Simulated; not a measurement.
# Cu(111) / 1 × (1 Rh(111), 1 Cu(111)) / Cu(111): do interface resistances add?, part 2 of 2

Aim: resistance against the number of bilayers, first Cu(111) / 1 × (1 Rh(111), 1 Cu(111)) / Cu(111).

unnamed code; plane-wave DFT, PBE, PAW files; ballistic transport by layer matching (Landauer), zero bias.

So far. Step 2 (With 1 film): The lead's potential steps by 7.5 meV from period to period, small in itself. The program estimates the junction's conductance to 4.3 % from the k-mesh, 1 % from the leads' distance from neutral and 2 % from their steps. Step 3 (With 2 films, bilayers 2): The conductance of the junction is 7.4e14 S/m², 11 % under the 8.3e14 S/m² of the last finished run.

### 4. With 4 films, k-mesh 17×17×1, bilayers 4

The stack now holds 4 films; the k-mesh follows the cell, and the energies span -0.27 to 0.27 eV.

System of this step: Cu(111) / 4 × (1 Rh(111), 1 Cu(111)) / Cu(111). The cell holds 15 atoms: 11 Cu and 4 Rh. Cell: a = 2.556 Å, b = 2.556 Å, c = 32.679 Å, α = 90.0°, β = 90.0°, γ = 120.0°. It derives from Cu and Rh. Regions: lead, 8 atoms (8 Cu); films, 7 atoms (4 Rh and 3 Cu). The structure is stacked along c, and the current runs across the ab planes.

Input file input.yaml:

```yaml
crystal:
  lattice:
    - [2.5561627297, 0.0, 0.0]
    - [-1.2780813649, 2.2137018601, 0.0]
    - [0.0, 0.0, 32.6789599766]
  atoms:
    - { symbol: Cu, position: [0.0, 0.0, 0.0319333622] }
    - { symbol: Cu, position: [0.3333333333, 0.6666666667, 0.0958000865] }
    - { symbol: Cu, position: [0.6666666667, 0.3333333333, 0.1596668109] }
    - { symbol: Cu, position: [0.0, 0.0, 0.2235335353] }
    - { symbol: Rh, position: [0.3333333333, 0.6666666667, 0.2926501514] }
    - { symbol: Cu, position: [0.6666666667, 0.3333333333, 0.3617667676] }
    - { symbol: Rh, position: [0.0, 0.0, 0.4308833838] }
    - { symbol: Cu, position: [0.3333333333, 0.6666666667, 0.5] }
    - { symbol: Rh, position: [0.6666666667, 0.3333333333, 0.5691166162] }
    - { symbol: Cu, position: [0.0, 0.0, 0.6382332324] }
    - { symbol: Rh, position: [0.3333333333, 0.6666666667, 0.7073498486] }
    - { symbol: Cu, position: [0.6666666667, 0.3333333333, 0.7764664647] }
    - { symbol: Cu, position: [0.0, 0.0, 0.8403331891] }
    - { symbol: Cu, position: [0.3333333333, 0.6666666667, 0.9041999135] }
    - { symbol: Cu, position: [0.6666666667, 0.3333333333, 0.9680666378] }
kpoints:
  mp_grid: { grid: [17, 17, 1] }
hamiltonian:
  xc: pbe
scf:
  occupations: { method: fermi_dirac, width: 0.1 }
output:
  transmission:
    leads: [[0, 1]]
    kmesh: [32, 32]
    e_range: [-0.27, 0.27]
    de: 0.036
  write_potential: true
  write_density: true
  volumetric_format: npy
```

Run with:

```
$ dft run input.yaml --threads 4 --pin off --max-ram 8192MiB --backend cpu --events-out ev --progress --plain --runs-dir out
```

Numbers of over 12 decimals in the logs are rounded to 6 here.

The program printed:

```text
[...]
Crystal: 15 atoms, lattice volume = 184.917 Å³
Basis set: ecut = 420 eV, 3703 PW (Γ)
Bands: 167, of which v1, the nominal top of the filled ones, is band 139 counted from 1 (138 counted from 0)
Symmetry: 12 space group operations
[...]
k-points: 33 of 289
[...]
--- Transmission ---
  basis      : 55 plane waves across, 46 finite elements along
  points     : 102, standing for a mesh of 32 x 32
[...]
filled         : 12.1 meV over the level at which it is neutral
    channels       : 7.880859e-1 a spin
[...]
slowest decay  : 0.0502 /Å at (0.0938, 0.0000)
  junction   : crystal 0 to crystal 0, 0.70 to 31.29 Å
    transmission   : 4.545937e-1 a spin
[...]
resistance     : 6.7301e-4 Ω µm² beyond half of each lead's own
[key lines of the parts left out:]
SCF converged after 12 iterations
Free energy (F): -98487.598534 eV
Fermi energy:    18.301615 eV
```

Wall time 54 s (4 threads of Arm Neoverse V2, shared host); peak memory 1.4 GiB; 3.4 min of CPU time.

Numbers from this step:

```yaml
free_energy: -98487.5985 eV
energy_at_zero_smearing: -98487.4126 eV
fermi_energy: 18.30 eV
step_of_the_lead_s_potential: 10.4 meV
lead_conductance_per_cell: 0.7892 G₀
conductance_of_the_junction: 6.26e14 S/m²
junction_conductance_per_cell: 0.4569 G₀
estimated_errors_of_the_junction_s_conductance: 0, 0, 2.9, 9.3, 0.9 % (energy step, band edges, k-mesh, leads' steps, distance from neutral)
area_resistance_that_the_stack_adds_contact_term_taken_off_spin_by_spin: 0.6730 fΩ m²
```

Per spin. The transmission, zone mean by energy, zero at the Fermi level:

| energy (eV) | transmission, zone mean |
| --- | --- |
| -0.270 | 0.458 |
| -0.234 | 0.484 |
| -0.198 | 0.525 |
| -0.162 | 0.538 |
| -0.126 | 0.518 |
| -0.090 | 0.469 |
| -0.054 | 0.464 |
| -0.018 | 0.482 |
| 0.018 | 0.455 |
| 0.054 | 0.438 |
| 0.090 | 0.429 |
| 0.126 | 0.417 |
| 0.162 | 0.423 |
| 0.198 | 0.442 |
| 0.234 | 0.443 |
| 0.270 | 0.438 |

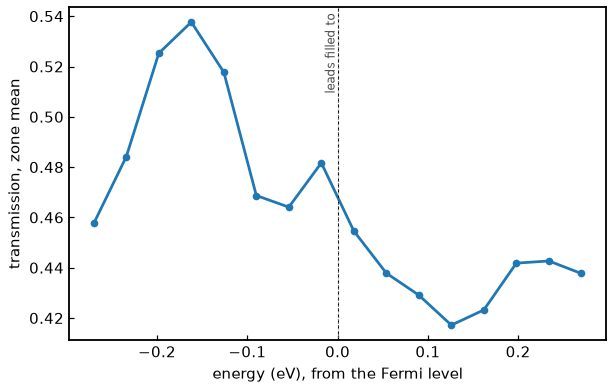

Transmission, zone mean, plotted against energy.

The conductance of the junction is 6.3e14 S/m², 15 % under the 7.4e14 S/m² of the last finished run.

### 5. With 6 films, k-mesh 17×17×1, bilayers 6

The stack now holds 6 films; the k-mesh follows the cell, and the energies span -0.27 to 0.27 eV.

System of this step: Cu(111) / 6 × (1 Rh(111), 1 Cu(111)) / Cu(111). The cell holds 19 atoms: 13 Cu and 6 Rh. Cell: a = 2.556 Å, b = 2.556 Å, c = 41.740 Å, α = 91.8°, β = 88.2°, γ = 120.0°. It derives from Cu and Rh. Regions: lead, 8 atoms (8 Cu); films, 11 atoms (6 Rh and 5 Cu). The structure is stacked along c, and the current runs across the ab planes.

Input file input.yaml:

```yaml
crystal:
  lattice:
    - [2.5561627297, 0.0, 0.0]
    - [-1.2780813649, 2.2137018601, 0.0]
    - [1.2780813649, -0.73790062, 41.713596513]
  atoms:
    - { symbol: Cu, position: [0.9916609998, 0.0083390002, 0.0250170005] }
    - { symbol: Cu, position: [0.3083163328, 0.6916836672, 0.0750510015] }
    - { symbol: Cu, position: [0.6249716658, 0.3750283342, 0.1250850025] }
    - { symbol: Cu, position: [0.9416269988, 0.0583730012, 0.1751190035] }
    - { symbol: Rh, position: [0.2569113879, 0.7430886121, 0.2292658362] }
    - { symbol: Cu, position: [0.572195777, 0.427804223, 0.283412669] }
    - { symbol: Rh, position: [0.8874801661, 0.1125198339, 0.3375595017] }
    - { symbol: Cu, position: [0.2027645552, 0.7972354448, 0.3917063345] }
    - { symbol: Rh, position: [0.5180489443, 0.4819510557, 0.4458531672] }
    - { symbol: Cu, position: [0.8333333333, 0.1666666667, 0.5] }
    - { symbol: Rh, position: [0.1486177224, 0.8513822776, 0.5541468328] }
    - { symbol: Cu, position: [0.4639021115, 0.5360978885, 0.6082936655] }
    - { symbol: Rh, position: [0.7791865006, 0.2208134994, 0.6624404983] }
    - { symbol: Cu, position: [0.0944708897, 0.9055291103, 0.716587331] }
    - { symbol: Rh, position: [0.4097552787, 0.5902447213, 0.7707341638] }
    - { symbol: Cu, position: [0.7250396678, 0.2749603322, 0.8248809965] }
    - { symbol: Cu, position: [0.0416950008, 0.9583049992, 0.8749149975] }
    - { symbol: Cu, position: [0.3583503338, 0.6416496662, 0.9249489985] }
    - { symbol: Cu, position: [0.6750056668, 0.3249943332, 0.9749829995] }
kpoints:
  mp_grid: { grid: [17, 17, 1] }
hamiltonian:
  xc: pbe
scf:
  occupations: { method: fermi_dirac, width: 0.1 }
output:
  transmission:
    leads: [[0, 1]]
    kmesh: [32, 32]
    e_range: [-0.27, 0.27]
    de: 0.036
  write_potential: true
  write_density: true
  volumetric_format: npy
```

The program printed:

```text
[...]
Crystal: 19 atoms, lattice volume = 236.040 Å³
Basis set: ecut = 420 eV, 4711 PW (Γ)
Bands: 210, of which v1, the nominal top of the filled ones, is band 175 counted from 1 (174 counted from 0)
Symmetry: 4 space group operations
k-points: 81 of 289
[...]
--- Transmission ---
  basis      : 55 plane waves across, 61 finite elements along
  points     : 273, standing for a mesh of 32 x 32
[...]
filled         : 18.4 meV over the level at which it is neutral
    channels       : 7.880859e-1 a spin
[...]
slowest decay  : 0.0529 /Å at (-0.0938, 0.0938)
  junction   : crystal 0 to crystal 0, 0.70 to 40.32 Å
    transmission   : 4.277089e-1 a spin
[...]
resistance     : 7.5491e-4 Ω µm² beyond half of each lead's own
[key lines of the parts left out:]
SCF converged after 13 iterations
Free energy (F): -124543.248738 eV
Fermi energy:    18.575861 eV
```

Run time: 3.5 min. Hardware: 4 threads; peak memory 3.1 GiB; 13 min of CPU time.

Numbers from this step:

```yaml
free_energy: -124543.2487 eV
energy_at_zero_smearing: -124542.9857 eV
fermi_energy: 18.58 eV
step_of_the_lead_s_potential: 10.1 meV
lead_conductance_per_cell: 0.7895 G₀
conductance_of_the_junction: 5.95e14 S/m²
junction_conductance_per_cell: 0.4347 G₀
estimated_errors_of_the_junction_s_conductance: 0.6, 0.2, 3.8, 14.2, 2.4 % (energy step, band edges, k-mesh, leads' steps, distance from neutral)
area_resistance_that_the_stack_adds_contact_term_taken_off_spin_by_spin: 0.7549 fΩ m²
```

Per spin. Table of transmission, zone mean by energy, zero at the Fermi level:

| energy (eV) | transmission, zone mean |
| --- | --- |
| -0.270 | 0.440 |
| -0.234 | 0.458 |
| -0.198 | 0.488 |
| -0.162 | 0.494 |
| -0.126 | 0.482 |
| -0.090 | 0.468 |
| -0.054 | 0.465 |
| -0.018 | 0.457 |
| 0.018 | 0.428 |
| 0.054 | 0.385 |
| 0.090 | 0.376 |
| 0.126 | 0.400 |
| 0.162 | 0.402 |
| 0.198 | 0.394 |
| 0.234 | 0.396 |
| 0.270 | 0.397 |

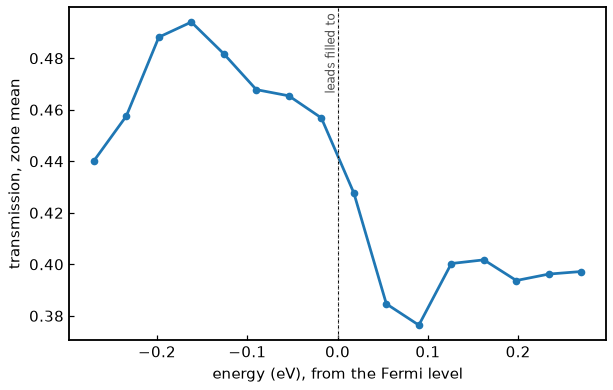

Transmission, zone mean against energy.

The conductance of the junction is 6.0e14 S/m², 4.9 % under the 6.3e14 S/m² of the last finished run, no more than the error estimates, leads' steps apart, of 2.9 and 3.8 % together. The estimate from the leads' steps, 14 %, is larger still.

### 6. With 8 films, k-mesh 17×17×1, bilayers 8

The stack now holds 8 films; the k-mesh follows the cell, and the energies span -0.27 to 0.27 eV.

System of this step: Cu(111) / 8 × (1 Rh(111), 1 Cu(111)) / Cu(111). The cell holds 23 atoms: 15 Cu and 8 Rh. Its edges and angles: a = 2.556 Å, b = 2.556 Å, c = 50.770 Å, α = 88.6°, β = 91.4°, γ = 120.0°. It derives from Cu and Rh. Regions: lead, 8 atoms (8 Cu); films, 15 atoms (8 Rh and 7 Cu). The structure is stacked along c, and the current runs across the ab planes.

Input file input.yaml:

```yaml
crystal:
  lattice:
    - [2.5561627297, 0.0, 0.0]
    - [-1.2780813649, 2.2137018601, 0.0]
    - [-1.2780813649, 0.73790062, 50.7482330495]
  atoms:
    - { symbol: Cu, position: [0.0068544197, 0.9931455803, 0.0205632591] }
    - { symbol: Cu, position: [0.3538965924, 0.6461034076, 0.0616897773] }
    - { symbol: Cu, position: [0.7009387651, 0.2990612349, 0.1028162954] }
    - { symbol: Cu, position: [0.0479809379, 0.9520190621, 0.1439428136] }
    - { symbol: Rh, position: [0.3961499873, 0.6038500127, 0.1884499619] }
    - { symbol: Cu, position: [0.7443190367, 0.2556809633, 0.2329571102] }
    - { symbol: Rh, position: [0.0924880862, 0.9075119138, 0.2774642585] }
    - { symbol: Cu, position: [0.4406571356, 0.5593428644, 0.3219714068] }
    - { symbol: Rh, position: [0.788826185, 0.211173815, 0.3664785551] }
    - { symbol: Cu, position: [0.1369952345, 0.8630047655, 0.4109857034] }
    - { symbol: Rh, position: [0.4851642839, 0.5148357161, 0.4554928517] }
    - { symbol: Cu, position: [0.8333333333, 0.1666666667, 0.5] }
    - { symbol: Rh, position: [0.1815023828, 0.8184976172, 0.5445071483] }
    - { symbol: Cu, position: [0.5296714322, 0.4703285678, 0.5890142966] }
    - { symbol: Rh, position: [0.8778404816, 0.1221595184, 0.6335214449] }
    - { symbol: Cu, position: [0.2260095311, 0.7739904689, 0.6780285932] }
    - { symbol: Rh, position: [0.5741785805, 0.4258214195, 0.7225357415] }
    - { symbol: Cu, position: [0.9223476299, 0.0776523701, 0.7670428898] }
    - { symbol: Rh, position: [0.2705166794, 0.7294833206, 0.8115500381] }
    - { symbol: Cu, position: [0.6186857288, 0.3813142712, 0.8560571864] }
    - { symbol: Cu, position: [0.9657279015, 0.0342720985, 0.8971837046] }
    - { symbol: Cu, position: [0.3127700742, 0.6872299258, 0.9383102227] }
    - { symbol: Cu, position: [0.659812247, 0.340187753, 0.9794367409] }
kpoints:
  mp_grid: { grid: [17, 17, 1] }
hamiltonian:
  xc: pbe
scf:
  occupations: { method: fermi_dirac, width: 0.1 }
output:
  transmission:
    leads: [[0, 1]]
    kmesh: [32, 32]
    e_range: [-0.27, 0.27]
    de: 0.036
  write_potential: true
  write_density: true
  volumetric_format: npy
```

The program printed:

```text
[...]
Crystal: 23 atoms, lattice volume = 287.163 Å³
Basis set: ecut = 420 eV, 5719 PW (Γ)
Bands: 253, of which v1, the nominal top of the filled ones, is band 211 counted from 1 (210 counted from 0)
Symmetry: 4 space group operations
k-points: 81 of 289
[...]
--- Transmission ---
  basis      : 55 plane waves across, 74 finite elements along
  points     : 273, standing for a mesh of 32 x 32
[...]
filled         : 18.3 meV over the level at which it is neutral
    channels       : 7.880859e-1 a spin
[...]
slowest decay  : 0.0528 /Å at (-0.0938, 0.0938)
  junction   : crystal 0 to crystal 0, 0.70 to 49.36 Å
    transmission   : 4.299366e-1 a spin
[...]
resistance     : 8.4911e-4 Ω µm² beyond half of each lead's own
[key lines of the parts left out:]
SCF converged after 13 iterations
Free energy (F): -150598.896890 eV
Fermi energy:    18.749349 eV
```

The job ended after 5.3 min (4 threads; peak memory 4.3 GiB).

Numbers from this step:

| Quantity | Value |
| --- | --- |
| free energy | -150598.8969 eV |
| energy at zero smearing | -150598.5541 eV |
| Fermi energy | 18.75 eV |
| conductance of the junction | 5.64e14 S/m² |
| junction conductance per cell | 0.4116 G₀ |
| estimated errors of the junction's conductance | 0.7, 1, 3.9, 17.4, 1.4 % (energy step, band edges, k-mesh, leads' steps, distance from neutral) |
| area resistance that the stack adds (contact term taken off, spin by spin) | 0.8491 fΩ m² |

Per spin. The transmission, zone mean by energy, zero at the Fermi level:

| energy (eV) | transmission, zone mean |
| --- | --- |
| -0.270 | 0.438 |
| -0.234 | 0.456 |
| -0.198 | 0.468 |
| -0.162 | 0.514 |
| -0.126 | 0.488 |
| -0.090 | 0.435 |
| -0.054 | 0.411 |
| -0.018 | 0.420 |
| 0.018 | 0.430 |
| 0.054 | 0.384 |
| 0.090 | 0.382 |
| 0.126 | 0.372 |
| 0.162 | 0.372 |
| 0.198 | 0.379 |
| 0.234 | 0.391 |
| 0.270 | 0.402 |

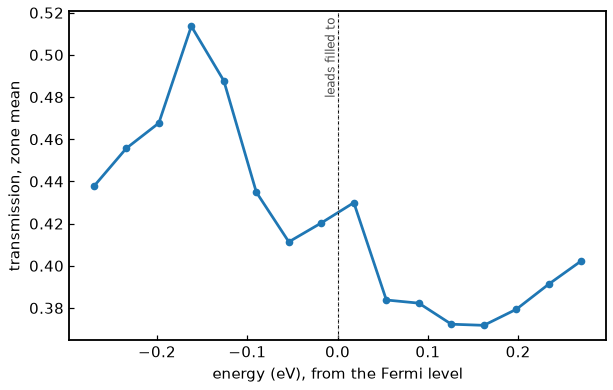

Transmission, zone mean, plotted against energy.

The conductance of the junction is 5.6e14 S/m², 5.3 % under the 6.0e14 S/m² of the last finished run, no more than the error estimates, leads' steps apart, of 3.8 and 3.9 % together. The estimate from the leads' steps, 17 %, is larger still.

### 7. Cost and result by level

Times are for 4 threads of Arm Neoverse V2, shared host. Results by setting:

| no. | bilayers | area resistance that the stack adds (contact term taken off, spin by spin) (fΩ m²) | conductance of the junction (S/m²) | time | memory (GiB) |
| --- | --- | --- | --- | --- | --- |
| 1 | 1 | 0.2766 | 8.32e14 | 69 s | 0.87 |
| 2 | 2 | 0.4296 | 7.38e14 | 1.9 min | 1.9 |
| 3 | 4 | 0.6730 | 6.26e14 | 54 s | 1.4 |
| 4 | 6 | 0.7549 | 5.95e14 | 3.5 min | 3.1 |
| 5 | 8 | 0.8491 | 5.64e14 | 5.3 min | 4.3 |

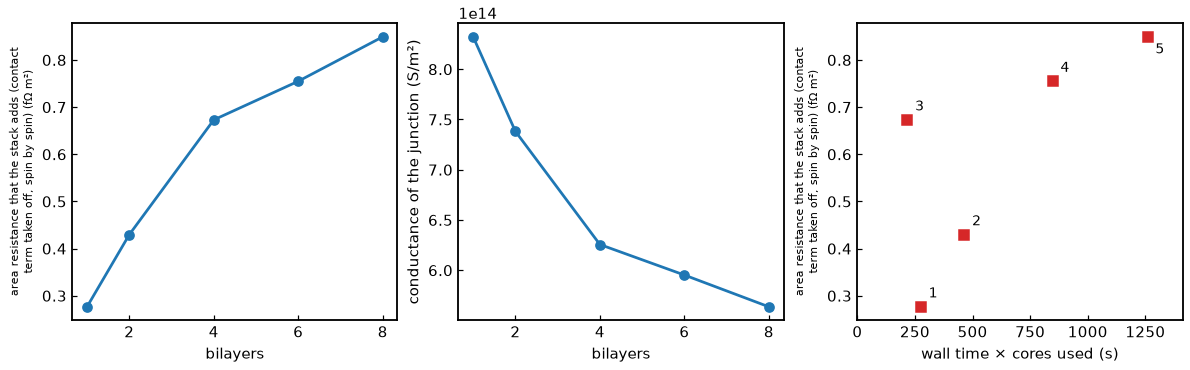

The series as plots; the last panel sets the first result against cost, with the runs numbered as in the table.

### 8. With 2 films

This step: plane-wave DFT, PBE, PAW files; ballistic transport by layer matching (Landauer), zero bias; changed: output.transmission.de = 0.5, output.transmission.e_range = [-2, 2], scf.max_iter = 50.

System of this step: Cu(111) / 2 × (1 Rh(111), 1 Cu(111)) / Cu(111). The cell holds 11 atoms: 9 Cu and 2 Rh. Cell: a = 2.556 Å, b = 2.556 Å, c = 23.690 Å, α = 86.9°, β = 93.1°, γ = 120.0°. It derives from Cu and Rh. Regions: lead, 8 atoms (8 Cu); films, 3 atoms (2 Rh and 1 Cu). The structure is stacked along c, and the current runs across the ab planes.

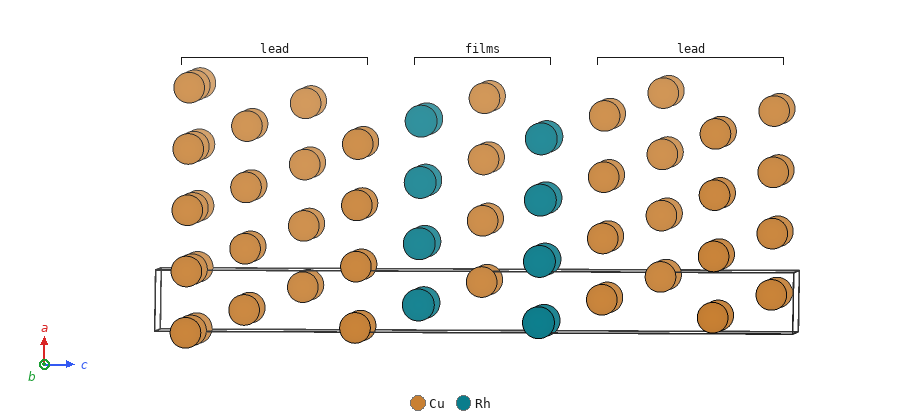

The cell of this step (copper orange, rhodium blue). 4×2×1 cells are drawn. Some periodic images of atoms are drawn too.

Input file input.yaml:

```yaml
crystal:
  lattice:
    - [2.5561627297, 0.0, 0.0]
    - [-1.2780813649, 2.2137018601, 0.0]
    - [-1.2780813649, 0.73790062, 23.6443234402]
  atoms:
    - { symbol: Cu, position: [0.0147117632, 0.9852882368, 0.0441352897] }
    - { symbol: Cu, position: [0.377468623, 0.622531377, 0.1324058691] }
    - { symbol: Cu, position: [0.7402254828, 0.2597745172, 0.2206764484] }
    - { symbol: Cu, position: [0.1029823426, 0.8970176574, 0.3089470278] }
    - { symbol: Rh, position: [0.468157838, 0.531842162, 0.4044735139] }
    - { symbol: Cu, position: [0.8333333333, 0.1666666667, 0.5] }
    - { symbol: Rh, position: [0.1985088287, 0.8014911713, 0.5955264861] }
    - { symbol: Cu, position: [0.5636843241, 0.4363156759, 0.6910529722] }
    - { symbol: Cu, position: [0.9264411839, 0.0735588161, 0.7793235516] }
    - { symbol: Cu, position: [0.2891980436, 0.7108019564, 0.8675941309] }
    - { symbol: Cu, position: [0.6519549034, 0.3480450966, 0.9558647103] }
kpoints:
  mp_grid: { grid: [17, 17, 2] }
hamiltonian:
  xc: pbe
scf:
  occupations: { method: fermi_dirac, width: 0.1 }
  max_iter: 50
output:
  transmission: { leads: [[0, 1]], kmesh: [32, 32], e_range: [-2, 2], de: 0.5 }
  write_potential: true
  write_density: true
  volumetric_format: npy
```

The program printed:

```text
[...]
Crystal: 11 atoms, lattice volume = 133.793 Å³
Basis set: ecut = 420 eV, 2665 PW (Γ)
Bands: 123, of which v1, the nominal top of the filled ones, is band 103 counted from 1 (102 counted from 0)
Symmetry: 4 space group operations
k-points: 162 of 578
[...]
SCF iter   1: F=—  HF=-72432.007950 eV  |F-HF|=—  |Δ(HF+E_count)|=         —  Δρ=1.56e-2  dr2=6.64e0  ethr=1.77e-3  ⟨swp⟩=5.0  Hψ=61316  notcnv=0  defer=1032
[...]
SCF iter  11: F=-72431.951739 eV  HF=-72431.951739 eV  |F-HF|=1.08e-7  |Δ(HF+E_count)|=   2.84e-8  Δρ=8.23e-6  dr2=8.12e-8  ethr=4.88e-11  ⟨swp⟩=5.9  Hψ=77911  notcnv=0
SCF 1 converged in 11 iterations: F = -72431.951739 eV  dr2 = 8.12e-8
[...]
transmission: 1041 of 10374 steps passed
transmission: 2075 of 10374 steps passed
[...]
transmission: 10374 of 10374 steps passed
SCF converged after 11 iterations
Free energy (F): -72431.951739 eV
[...]
Internal energy: -72431.744723 eV  (E = F + TS)
E sigma→0 (E₀):  -72431.848231 eV
Entropy (-TS):   -0.207015 eV (-18.820 meV/atom)
Fermi energy:    17.831107 eV
[...]
--- Band table (eV; the first three rows and the last of 162) ---
  k-point 0: bands = [... 99 lower, 16.1067, 16.1678, 16.1679, 16.1984, 16.1985, 16.5246, 16.7474, 18.0030, ... 16 higher]
  k-point 1: bands = [... 99 lower, 16.1234, 16.1235, 16.1545, 16.1546, 16.2020, 16.2021, 16.9875, 18.0030, ... 16 higher]
  k-point 2: bands = [... 99 lower, 16.1056, 16.1777, 16.1996, 16.2030, 16.2383, 16.7409, 17.0357, 17.9789, ... 16 higher]
  k-point 161: bands = [... 99 lower, 18.1067, 18.3365, 18.5767, 19.2769, 19.4462, 19.4716, 19.4739, 19.7131, ... 16 higher]
--- Transmission ---
  basis      : 55 plane waves across, 38 finite elements along
  points     : 273, standing for a mesh of 32 x 32
[...]
channels       : 7.880859e-1 a spin
    conductance    : none, the energies end too early or step too widely for 300 K: set another output.transmission.e_range or a lower de, or, where they end at an eighth of basis.ecutwfc, a higher one
    slowest decay  : 0.0449 /Å at (-0.0938, 0.0938)
  junction   : crystal 0 to crystal 0, 0.70 to 22.26 Å
    transmission   : 5.487441e-1 a spin
[...]
```

Elapsed: 2 min, on 4 threads; peak memory 1.9 GiB; 7 min of CPU time.

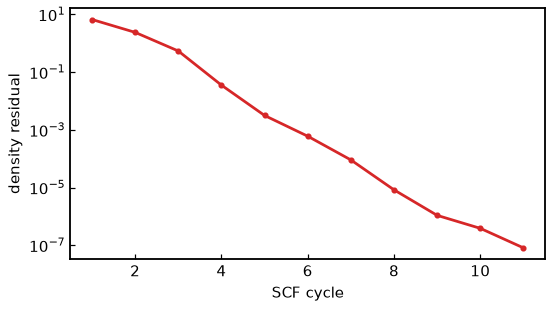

Residual by cycle in this run.

The run finished. A setting was moved off its sound value on purpose, so it serves as a test and not as the result.

The fault put into the input: an energy step too wide for a conductance (output.transmission.de = 0.5 and output.transmission.e_range = [-2, 2]).

### 9. What came out

| Quantity | Value |
| --- | --- |
| area resistance, 1 film | 0.277 fΩ m² |
| area resistance, 2 films | 0.430 fΩ m² |
| area resistance, 4 films | 0.673 fΩ m² |
| area resistance, 6 films | 0.755 fΩ m² |
| area resistance, 8 films | 0.849 fΩ m² |

In words: The stack adds 0.28 fΩ m² with 1 film and 0.85 fΩ m² with 8. From 2 to 8 films it grows by 98 %. The last film adds 0.047 fΩ m², against 0.28 per film at the start: coherent reflections don't add like series resistors. Atoms sit on ideal sites and aren't relaxed. Rh(111) is compressed by 4.9 % in plane to fit Cu(111), at its own atomic volume.

[Logs are printed without paths, hosts, clocks, repeated set-up lines and the standing remarks that a program may print on its own settings, such as how far it seeks lower states.]

[Hosts, paths, dates, database ids (printed as entryN), source tags and the programs' standing remarks are cut or masked in the printed files.]
